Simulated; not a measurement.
# PbO: infrared lines

PbO in the hexagonal space group P6₃mc, a = 4.175 Å and c = 5.581 Å. The modes were computed with PBEsol by linear response (a plane-wave cutoff of 420 eV and 9 × 9 × 6 k-points), at the computed lattice constants. Each line is drawn with a width of 12 cm⁻¹, chosen for the plot; the lines are those of transverse modes, and the longitudinal ones of polar modes lie higher.

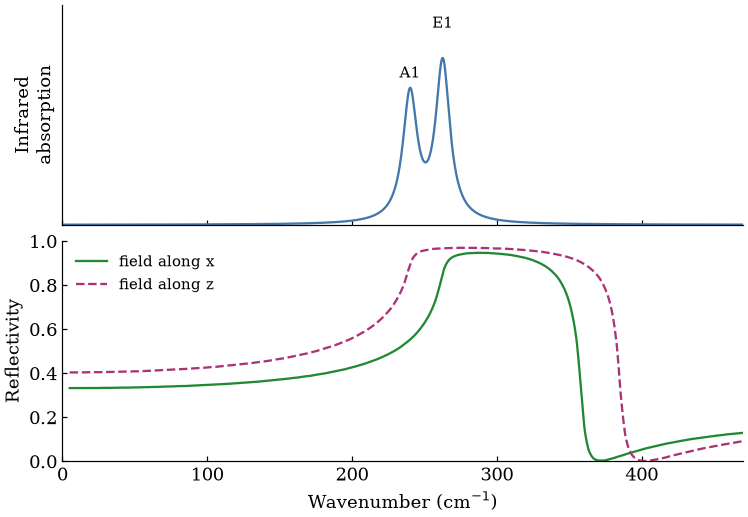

The primitive cell has four atoms, so there are 9 optical modes at the zone centre; they fall on six frequencies. In the infrared spectrum the E1 mode at 262.6 cm⁻¹ is the strongest. With the field along x more than 80 % of the light is reflected from about 260 to 345 cm⁻¹: the reststrahlen band. The reflectivity treats each mode as an oscillator whose damping is assumed to be 2 % of its frequency.

```
frequency (cm⁻¹)  modes  infrared (strongest = 100)
            55.9      2                           0
           108.5      1                           0
           208.3      2                           0
           240.0      1                          80
           246.8      1                           0
           262.6      2                         100
```

This is a hypothetical crystal: its structure was drawn up for calculations, not measured.

Measured cost: 3.7 min on 2 threads of Arm Neoverse V1, shared host (DFPT phonons, PBEsol, PbO, 4 atoms, k-mesh 9×9×6, cutoff 420 eV).
